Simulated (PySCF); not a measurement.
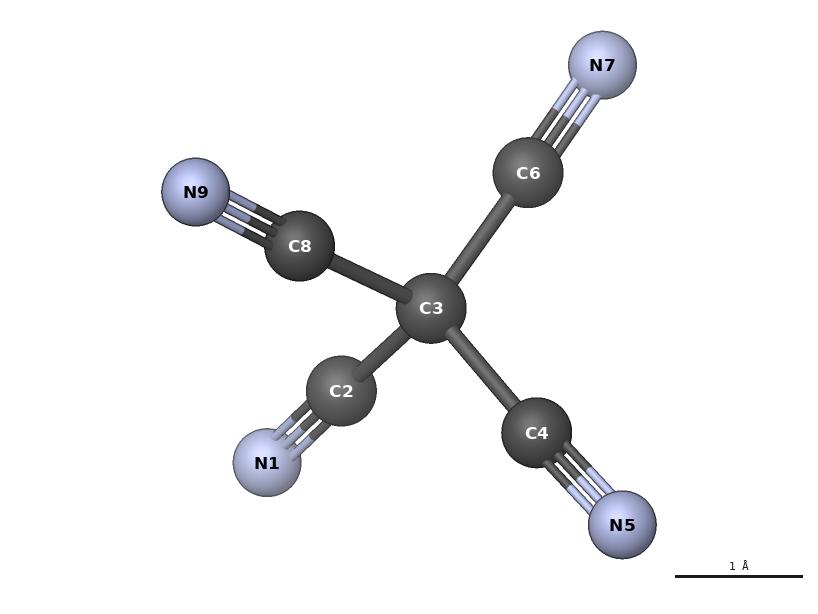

Atoms carry their numbers in the input. Geometry: a frame of a GFN2-xTB molecular-dynamics simulation, not a minimum.

Which atoms are bonded, and how long are the bonds?

```csv
bond,length (Å),order
N1–C2,1.137,triple
C2–C3,1.436,single
C3–C4,1.448,single
C3–C6,1.435,single
C3–C8,1.488,single
C4–N5,1.137,triple
C6–N7,1.138,triple
C8–N9,1.162,triple
```

The PBE0/pcSseg-1 NMR shielding run behind this (9 atoms in its input) took 39 s (wall time) on one thread (processor not recorded).
